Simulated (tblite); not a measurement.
**C6H5NO2: molecular dynamics**

C6H5NO2, SMILES O=COc1ccncc1, computed with GFN2-xTB Langevin dynamics, gas phase (tblite 0.8.0).

It belongs to a series of runs on one base structure; here: H on C replaced by OCHO.

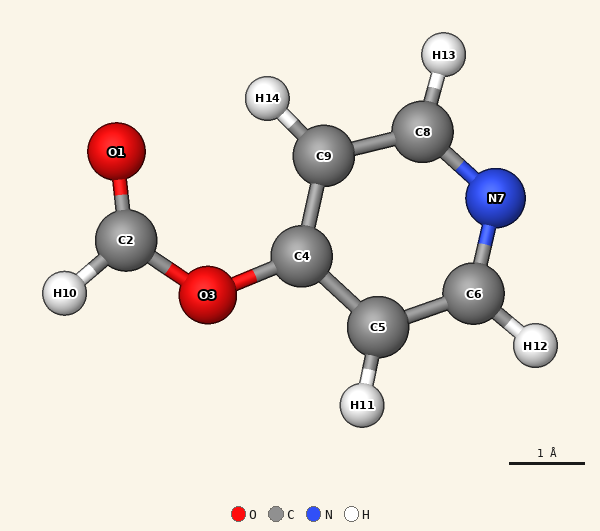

Fig. 1: The starting structure (ball-and-stick view, seen at a tilt; atoms are numbered from 1 in the order of the input). Bond lengths as drawn: C–C 1.38 to 1.39 Å, C–H 1.08 to 1.10 Å, C–N 1.32 Å and C–O 1.19 to 1.39 Å.

### Summary

```tsv
quantity	value
outcome	finished
mean temperature over the second half	302 K
trajectory	41 frames kept, 1000 fs
hardware	1 CPU thread, shared host
wall time	34 s
peak memory	0.18 GiB
```

### Input
```
{"job": {"kind": "md", "xc": "GFN2-xTB", "basis": "xTB", "temperature": 300, "steps": 2000, "every": 50}, "charge": 0, "multiplicity": 1}
O      2.444942    -1.500001     0.893043
C      1.706249    -2.074745     0.153459
O      0.571359    -1.652556    -0.388064
C      0.010719    -0.401114    -0.176596
C     -1.149767    -0.142831    -0.903097
C     -1.763228     1.086093    -0.736351
N     -1.305573     2.023083     0.076402
C     -0.207500     1.766918     0.760648
C      0.500651     0.574412     0.680713
H      1.874869    -3.104252    -0.210402
H     -1.543294    -0.890853    -1.571441
H     -2.664706     1.335194    -1.279467
H      0.131720     2.557670     1.415984
H      1.392880     0.422509     1.263001
```

The first line tells a small driver script what to run in tblite; the rest is the geometry in Å.

Command:
```bash
OMP_NUM_THREADS=1 python <driver script> task.json out
```

### Output
```
t/fs     T/K      E/eV
    0.0   232.4   -719.28166
   25.0   161.2   -718.94555
   50.0   195.7   -718.88727
   75.0   242.5   -719.00784
  100.0   229.5   -719.01331
  125.0   174.2   -718.84675
  150.0   258.6   -718.97652
  175.0   222.1   -718.97044
  200.0   202.5   -718.65324
  225.0   295.3   -718.90910
  250.0   294.8   -718.77938
  275.0   246.2   -718.67121
  300.0   282.2   -718.89024
  325.0   298.8   -718.94363
  350.0   356.2   -718.86217
  375.0   275.0   -718.73352
  400.0   362.5   -718.93030
  425.0   314.6   -718.68166
  450.0   348.0   -718.55821
  475.0   434.5   -718.75507
  500.0   328.7   -718.72217
  525.0   309.7   -718.80296
  550.0   243.7   -718.49676
  575.0   382.5   -718.73691
  600.0   302.5   -718.46412
  625.0   361.4   -718.80471
  650.0   307.8   -718.72878
  675.0   216.6   -718.66361
  700.0   253.0   -718.88521
  725.0   236.2   -718.76356
  750.0   281.1   -718.74407
  775.0   209.2   -718.63965
  800.0   304.8   -718.56998
  825.0   262.0   -718.49837
  850.0   337.0   -718.79055
  875.0   412.3   -718.91888
  900.0   374.8   -718.88888
  925.0   294.8   -718.91645
  950.0   303.4   -718.71096
  975.0   309.9   -718.84600
 1000.0   315.1   -718.89698
```

### Trajectory as extended XYZ (Å, eV, eV/Å), 15 of the 41 frames kept, from step=0 to step=40
```
14
Properties=species:S:1:pos:R:3:forces:R:3 step=0 time_fs=0.0 energy=-719.28166 temperature=232.4
O     2.4449   -1.5000    0.8930   -0.0059  -0.0053  -0.0060
C     1.7062   -2.0747    0.1535    0.0059   0.0022   0.0047
O     0.5714   -1.6526   -0.3881    0.0002   0.0032  -0.0007
C     0.0107   -0.4011   -0.1766   -0.0023  -0.0002  -0.0015
C    -1.1498   -0.1428   -0.9031   -0.0018   0.0026  -0.0024
C    -1.7632    1.0861   -0.7364    0.0033   0.0050   0.0000
N    -1.3056    2.0231    0.0764   -0.0009   0.0036   0.0029
C    -0.2075    1.7669    0.7606   -0.0032  -0.0037   0.0043
C     0.5007    0.5744    0.6807    0.0003  -0.0024   0.0002
H     1.8749   -3.1043   -0.2104    0.0012  -0.0018   0.0014
H    -1.5433   -0.8909   -1.5714    0.0010  -0.0014  -0.0003
H    -2.6647    1.3352   -1.2795   -0.0002  -0.0053   0.0008
H     0.1317    2.5577    1.4160    0.0009   0.0015  -0.0058
H     1.3929    0.4225    1.2630    0.0015   0.0020   0.0024
14
Properties=species:S:1:pos:R:3:forces:R:3 step=3 time_fs=75.0 energy=-719.00784 temperature=242.5
O     2.3651   -1.4525    0.9030   -0.6996   0.2386  -0.5005
C     1.5803   -1.9885    0.1749   -0.2908  -0.6828  -0.0544
O     0.4618   -1.5900   -0.4630    0.5147   0.2608   0.7480
C    -0.1846   -0.3814   -0.2018    1.1891   0.1271  -0.0570
C    -1.3052   -0.0705   -0.9497    0.0126  -1.0176  -0.1115
C    -2.0071    1.0465   -0.5529    0.3870   0.5641  -0.1392
N    -1.5035    1.9664    0.2587   -0.2140  -0.1558  -0.0434
C    -0.3221    1.7541    0.8223   -0.6844   0.1361  -0.7312
C     0.3476    0.5619    0.6684    0.7709  -0.3878   0.7581
H     1.6592   -3.0709   -0.0607    0.1273   0.0799  -0.1899
H    -1.5612   -0.7672   -1.7509   -0.3289   0.3929   0.3748
H    -2.9520    1.2727   -0.9994   -0.3886   0.1823  -0.1045
H     0.0974    2.6163    1.2982    0.1360   0.0611   0.4870
H     1.2596    0.3516    1.2455   -0.5314   0.2010  -0.4364
14
Properties=species:S:1:pos:R:3:forces:R:3 step=6 time_fs=150.0 energy=-718.97652 temperature=258.6
O     2.4482   -1.4906    0.6431   -0.9763  -0.2583  -0.5247
C     1.5660   -2.0847    0.0821    1.0449  -1.1331   0.1041
O     0.3521   -1.7761   -0.2852   -0.3214   1.4413   0.1452
C    -0.1874   -0.4994   -0.0781    0.7125   0.3449   1.2193
C    -1.3907   -0.2545   -0.6878   -0.5473  -1.4596  -1.3842
C    -1.9517    0.9907   -0.5192   -0.5783  -0.0363  -0.1966
N    -1.4334    1.9209    0.2419   -0.6712   0.7185   0.5796
C    -0.3594    1.6727    0.9614    0.0743  -1.4071  -1.6141
C     0.3393    0.4861    0.7858    1.4207  -0.7316   0.2636
H     1.6329   -3.1547   -0.2678    0.5234   0.2683   0.3049
H    -1.7801   -1.0798   -1.3609    0.1842   1.2685   0.8950
H    -2.9011    1.2378   -0.9765    0.0841   0.0784  -0.1637
H     0.0120    2.4452    1.5564    0.3813   0.9343   0.8226
H     1.3500    0.3610    1.2673   -1.3310  -0.0283  -0.4508
14
Properties=species:S:1:pos:R:3:forces:R:3 step=9 time_fs=225.0 energy=-718.90910 temperature=295.3
O     2.5668   -1.6390    0.4335    1.0153   0.4920   0.4444
C     1.6584   -2.3456    0.1857   -1.7316   0.8126  -0.7389
O     0.3862   -1.9352   -0.0905    0.1331  -0.6748  -0.0668
C    -0.1549   -0.6544   -0.0313    0.4750  -0.4917   0.9191
C    -1.4307   -0.4751   -0.5590    0.3812  -2.9191  -0.5980
C    -1.9731    0.7429   -0.5504   -0.4855   3.0553   1.1132
N    -1.4494    1.8356    0.0616    1.8974  -1.7488   0.6143
C    -0.2707    1.6140    0.7179   -1.4142  -0.7022  -1.9893
C     0.4143    0.3810    0.6831   -0.5297   1.0709  -0.3115
H     1.6933   -3.4232    0.0351   -0.0863  -0.2979   0.0862
H    -1.9605   -1.3708   -0.9589    0.5114   0.9161   0.1032
H    -2.9316    0.9544   -0.9601   -0.6069  -0.0494  -0.4105
H     0.2070    2.4823    1.0889    0.1334   0.5199   0.6393
H     1.3699    0.2775    1.1456    0.3073   0.0169   0.1953
14
Properties=species:S:1:pos:R:3:forces:R:3 step=11 time_fs=275.0 energy=-718.67121 temperature=246.2
O     2.4725   -1.7125    0.2669    1.9012   0.9002  -0.0933
C     1.5418   -2.4228    0.1420    1.1590  -1.3428   0.5411
O     0.3239   -2.0588    0.1409   -2.5314  -0.4278  -0.6322
C    -0.1362   -0.7715    0.0133    0.4461   1.2607   1.5690
C    -1.3718   -0.6500   -0.5790   -0.7306   1.4164  -1.3331
C    -1.9722    0.6016   -0.6020    0.3264   1.4708   0.3121
N    -1.4296    1.6869   -0.0358   -0.4893   0.1545  -0.5004
C    -0.2495    1.5951    0.4945    1.8965   0.2335   1.2664
C     0.4338    0.3717    0.6216   -0.2555  -0.3014  -0.1595
H     1.6137   -3.5431    0.1035   -0.1373   0.3651  -0.0661
H    -1.7761   -1.3292   -1.2876   -0.2071  -1.0370   0.1783
H    -2.8727    0.9431   -1.1171    0.0189  -1.0052   0.1020
H     0.2873    2.5291    0.9256   -1.2481  -1.4278  -0.7808
H     1.3530    0.3554    1.2009   -0.1488  -0.2592  -0.4036
14
Properties=species:S:1:pos:R:3:forces:R:3 step=14 time_fs=350.0 energy=-718.86217 temperature=356.2
O     2.5347   -1.6288    0.0931    0.3879   0.5416   0.0143
C     1.6353   -2.3916    0.0010   -1.3384   0.6259   0.1767
O     0.2945   -2.1177    0.0913    1.7885  -0.8564  -0.6613
C    -0.1310   -0.8310    0.0354   -1.3078   0.0994   0.9196
C    -1.4205   -0.6415   -0.4144   -0.7115  -1.5169  -0.5720
C    -2.0334    0.5890   -0.3615   -1.0916  -1.3678  -1.7941
N    -1.4051    1.6507   -0.0146    1.3404   1.3892   1.6505
C    -0.2177    1.4668    0.5865   -0.2389   0.2637  -0.9880
C     0.4368    0.2425    0.6581    1.7697   0.9917   0.8335
H     1.7549   -3.4314   -0.2016   -0.0569  -1.1516  -0.0368
H    -1.9241   -1.5265   -0.7982   -0.1016   0.2719   0.0093
H    -3.0185    0.6672   -0.8380    0.2506   0.2603   0.4451
H     0.2509    2.3907    0.8751    0.1662   0.0108   0.3554
H     1.4265    0.1152    1.1470   -0.8566   0.4383  -0.3522
14
Properties=species:S:1:pos:R:3:forces:R:3 step=17 time_fs=425.0 energy=-718.68166 temperature=314.6
O     2.6643   -1.5839   -0.1222    0.5973   0.4622   0.3408
C     1.7739   -2.3641   -0.0447    0.2065  -0.8490  -0.9529
O     0.4802   -2.1006   -0.1402   -0.1612  -0.6135   0.0468
C    -0.0616   -0.8446   -0.0282    0.5012   1.7462   1.9193
C    -1.4286   -0.7158   -0.2209   -0.9193   0.2660   0.2848
C    -2.0020    0.5621    0.1177    0.1023  -1.4389  -1.3083
N    -1.2828    1.5847    0.4788   -1.8343   0.7563   0.4576
C    -0.0468    1.4306    0.8474    0.0080  -1.4256  -1.1127
C     0.6160    0.2591    0.6279    0.6432  -1.7924  -0.1705
H     1.9691   -3.4880   -0.0733   -0.5764   0.8272   0.2596
H    -1.9983   -1.6448   -0.5131    0.4927   1.4265   0.2162
H    -3.0619    0.8095    0.0087    0.3222  -0.5078  -0.1158
H     0.4010    2.2533    1.2731    1.0003   1.5566   0.8451
H     1.6113    0.1972    1.0885   -0.3826  -0.4136  -0.7100
14
Properties=species:S:1:pos:R:3:forces:R:3 step=20 time_fs=500.0 energy=-718.72217 temperature=328.7
O     2.8042   -1.6448   -0.0292   -0.8722  -0.1283   0.1940
C     1.8427   -2.3811   -0.1212    2.1802   0.6670  -0.4678
O     0.5753   -2.0472   -0.0302   -0.2401  -0.1197  -0.2583
C     0.0879   -0.7361    0.1621   -0.4948  -0.6804   0.0197
C    -1.3039   -0.6185   -0.1065    1.3012  -1.6019  -0.4061
C    -1.8786    0.6000    0.1050   -0.7944   0.2954   0.2279
N    -1.2831    1.5392    0.8123    1.0191   0.1057   0.1410
C    -0.0047    1.3794    1.1483   -0.9477  -1.3398  -1.2491
C     0.8006    0.3129    0.7210    0.4701  -0.4778   0.5633
H     2.1171   -3.4376   -0.4125   -1.3578   0.3394   0.3792
H    -1.7972   -1.5566   -0.4371    0.1756   1.0523   0.0923
H    -2.9084    0.8178   -0.1686    0.1344  -0.1189   0.0165
H     0.3338    2.0216    1.8769    0.8764   1.6041   1.0729
H     1.8934    0.1843    0.9708   -1.4500   0.4029  -0.3256
14
Properties=species:S:1:pos:R:3:forces:R:3 step=23 time_fs=575.0 energy=-718.73691 temperature=382.5
O     2.8282   -1.6128    0.0466    0.0935   1.3012   0.2859
C     1.8722   -2.2920   -0.1667    0.2981   0.7827   0.7969
O     0.5781   -2.0967    0.0531    0.4337  -1.4671  -0.4677
C     0.0293   -0.9142    0.3703    0.2258   1.8118  -0.0789
C    -1.2721   -0.6523   -0.0127   -1.9452  -0.5577  -0.2003
C    -1.8575    0.5704    0.2073    0.5698   1.5145   0.3338
N    -1.1292    1.6375    0.6283   -1.8769  -0.7902  -0.5353
C     0.1016    1.4010    0.9147    2.6089   0.9100   1.6066
C     0.7438    0.1592    0.8953    0.5744  -0.2904  -0.3010
H     2.0827   -3.2470   -0.5256   -0.5381  -2.2545  -0.8893
H    -1.9842   -1.3586   -0.4427    0.7486  -0.3781   0.1155
H    -2.9223    0.7483    0.0048    0.6593  -0.0121   0.0363
H     0.7244    2.2729    1.3296   -1.0221  -1.0580  -0.7719
H     1.8100   -0.0066    1.1271   -0.8297   0.4879   0.0695
14
Properties=species:S:1:pos:R:3:forces:R:3 step=26 time_fs=650.0 energy=-718.72878 temperature=307.8
O     2.9097   -1.6488   -0.1630    0.7041   1.3319  -0.5896
C     1.9199   -2.2563    0.0555    0.0587   0.3199   0.6327
O     0.6521   -1.9093    0.0778   -1.2276  -0.5960  -0.1108
C     0.0626   -0.6772    0.2135   -1.3482   0.6456   0.6557
C    -1.3708   -0.5163    0.1409    1.8887  -0.3251  -0.2314
C    -1.8496    0.7520    0.4441   -0.4848  -0.9607   0.5106
N    -1.1086    1.7364    0.8846    0.2692   1.4391  -0.8895
C     0.2049    1.6386    0.8126    0.3540   0.5314   0.9091
C     0.8031    0.4056    0.6568    1.4556   0.1977  -1.0604
H     2.0049   -3.2540    0.4163   -0.3745  -1.5917   0.0856
H    -1.9994   -1.3520   -0.1400    0.1228   0.2608  -0.0845
H    -2.9177    0.9622    0.4294    0.1554  -0.1583   0.0348
H     0.8396    2.5567    0.9790   -0.9584  -1.0368   0.0842
H     1.9017    0.3390    0.6826   -0.6151  -0.0577   0.0536
14
Properties=species:S:1:pos:R:3:forces:R:3 step=29 time_fs=725.0 energy=-718.76356 temperature=236.2
O     2.7402   -1.7014   -0.1613    1.8267   0.6913  -0.3001
C     1.7624   -2.3458   -0.2039   -1.6640  -0.5657   0.8223
O     0.5393   -1.8962    0.1040    0.6596  -0.3933   0.0894
C     0.2416   -0.5780    0.4676   -0.4219  -0.7698  -2.0001
C    -1.1657   -0.4900    0.3968    0.8923   0.7212   0.5597
C    -1.7402    0.7462    0.5606    0.2510  -0.1581  -0.1695
N    -1.0019    1.8158    0.8123    1.0574   0.0138   0.4009
C     0.3307    1.6997    0.8257   -0.6944   0.2119  -0.7013
C     1.0501    0.5431    0.4362   -0.9015   0.8002   1.2130
H     1.6825   -3.4441   -0.3734    0.0657   0.3573  -0.2017
H    -1.6400   -1.4091    0.1587   -0.6395  -0.2993   0.1107
H    -2.7966    0.8817    0.4246   -0.2282   0.2059   0.0998
H     0.8444    2.6422    1.0215   -0.0579  -0.3075  -0.1176
H     2.1077    0.6437    0.2453   -0.1453  -0.5080   0.1946
14
Properties=species:S:1:pos:R:3:forces:R:3 step=31 time_fs=775.0 energy=-718.63965 temperature=209.2
O     2.7770   -1.6519   -0.0386    1.0904   0.1394  -0.2020
C     1.8254   -2.3449   -0.1462   -0.0920  -1.0424  -0.0069
O     0.5876   -2.0220    0.1221   -2.0982  -0.3016   0.0808
C     0.0934   -0.7801    0.4991    2.0645   2.7883  -0.3900
C    -1.2295   -0.3669    0.4314   -0.0900  -2.7804   0.4848
C    -1.6748    0.8436    0.8690    0.0790   2.0921  -1.1544
N    -0.8391    1.9100    0.8884   -0.0969  -1.5899   1.0470
C     0.4657    1.5977    0.8759   -1.4142   0.3125  -0.3404
C     0.9708    0.3229    0.7270   -1.0211  -0.7203  -0.0235
H     1.8387   -3.4575   -0.4624   -0.0227   1.2015   0.2799
H    -1.8877   -1.1689    0.1788   -0.8363  -0.2100  -0.0195
H    -2.7666    1.0285    0.9103    0.8932   0.0889   0.0396
H     1.0990    2.4592    0.9198    0.3868   0.1593   0.0332
H     2.0081    0.1930    0.6906    1.1573  -0.1375   0.1714
14
Properties=species:S:1:pos:R:3:forces:R:3 step=34 time_fs=850.0 energy=-718.79055 temperature=337.0
O     2.8883   -1.6313    0.0344   -0.2767  -0.2969  -0.0009
C     1.9340   -2.3444   -0.0234   -0.3754  -0.6027  -0.5120
O     0.6556   -2.0860    0.3084    0.5614   0.0648  -0.7637
C     0.2282   -0.7834    0.4680    0.1595   0.8841   1.7419
C    -1.1322   -0.5017    0.4048    0.2949  -0.8467  -0.4981
C    -1.5916    0.7764    0.7646   -0.8658  -2.7042  -0.7823
N    -0.8307    1.6632    1.2834    1.1944   2.4111  -0.2344
C     0.4961    1.5054    1.2296   -0.6852  -1.4345  -0.1067
C     1.0511    0.2527    0.9316    0.7140   1.1327  -0.3717
H     1.9413   -3.3902   -0.4741    0.1115   0.6607   0.5936
H    -1.7446   -1.3481    0.0829   -0.1644   0.6559   0.0184
H    -2.6492    0.9135    0.5676    0.0357   0.5480   0.5933
H     1.1290    2.3634    1.3949   -0.1732  -0.0653   0.4512
H     2.1429    0.2223    0.9911   -0.5305  -0.4071  -0.1286
14
Properties=species:S:1:pos:R:3:forces:R:3 step=37 time_fs=925.0 energy=-718.91645 temperature=294.8
O     3.0034   -1.6562   -0.0538   -1.2789  -0.5100  -0.1293
C     1.9785   -2.2979   -0.0962    1.7007   0.8977   0.4012
O     0.7608   -1.9780    0.2479   -1.3629   0.1052  -0.1043
C     0.2356   -0.7363    0.5665    1.8307   1.1333   0.5322
C    -1.0681   -0.4506    0.1991   -0.2589  -1.6421  -0.1504
C    -1.5686    0.7784    0.4567    1.3413   2.3591   0.8342
N    -0.8780    1.7517    1.1174   -0.9821  -1.5193  -0.3929
C     0.3044    1.4214    1.5558    1.2687   0.4780  -0.0450
C     1.0088    0.2747    1.1892   -0.2617  -1.2585   0.0983
H     1.9047   -3.3374   -0.3946    0.3187  -0.6439  -0.2726
H    -1.6806   -1.2527   -0.2147    0.1896   0.3431  -0.0837
H    -2.4499    1.1709    0.0555   -1.4016   0.0173  -0.3934
H     0.8111    2.1784    2.1527   -0.0574  -0.0548  -0.1089
H     2.0722    0.0828    1.4491   -1.0459   0.2949  -0.1853
14
Properties=species:S:1:pos:R:3:forces:R:3 step=40 time_fs=1000.0 energy=-718.89698 temperature=315.1
O     2.9449   -1.3032    0.3012   -0.7940  -1.2237  -0.5399
C     2.1070   -2.1548    0.0711    1.2483   3.2817   1.3521
O     0.8145   -1.9971    0.1501   -1.3176   0.0435  -0.0490
C     0.2169   -0.7973    0.5310   -0.0953  -0.3276   0.4063
C    -1.0444   -0.5288    0.0200   -0.3660   1.6142   0.5970
C    -1.6034    0.7061    0.4079   -0.4021  -0.7954  -0.1245
N    -1.0652    1.5248    1.2757    0.0444   0.7697  -0.0544
C     0.0685    1.2055    1.8365    1.0428  -1.4104   0.4570
C     0.7481    0.0007    1.5425   -0.5754   0.5180  -0.0006
H     2.2675   -3.1569   -0.1217    0.7868  -2.2382  -0.7196
H    -1.6564   -1.2041   -0.5260    0.1831  -0.3771  -0.6028
H    -2.5922    1.0427    0.1053    0.1348  -0.3568  -0.2731
H     0.4410    1.8342    2.6369   -0.0792   0.0783  -0.1662
H     1.5562   -0.3868    2.1471    0.1895   0.4239  -0.2824
```

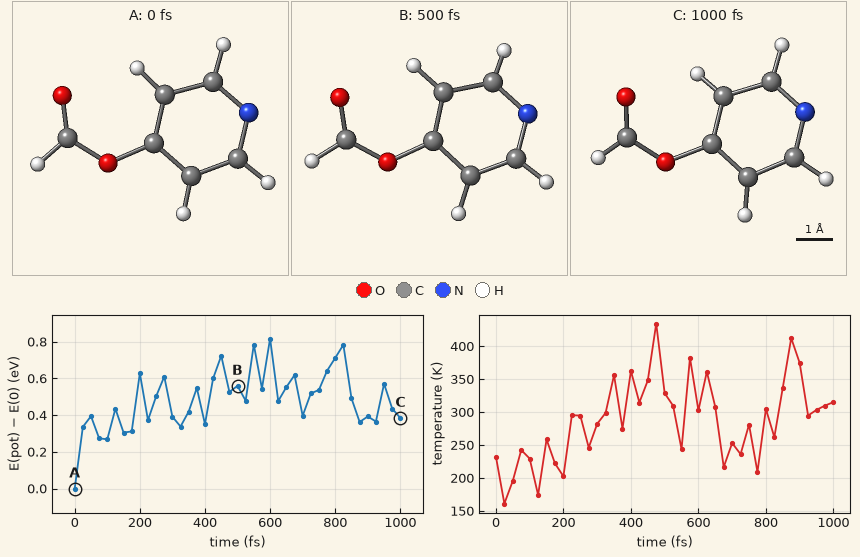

Fig. 2: Frames of the molecular dynamics (ball-and-stick, seen on its broad side) above the curves, on which the letters mark them. The trajectory kept here has 41 frames over 1000 fs. The temperature starts at 232 K, ranges from 161 to 434 K and averages 302 K over the second half. The potential energy ends 0.385 eV above its first value. After an unweighted best fit of the last frame on the first, the root-mean-square displacement is 0.30 Å, and O1 has moved furthest (0.75 Å).

Hardware: one thread of Intel Xeon at 2.5 GHz. The machine was shared with other jobs.
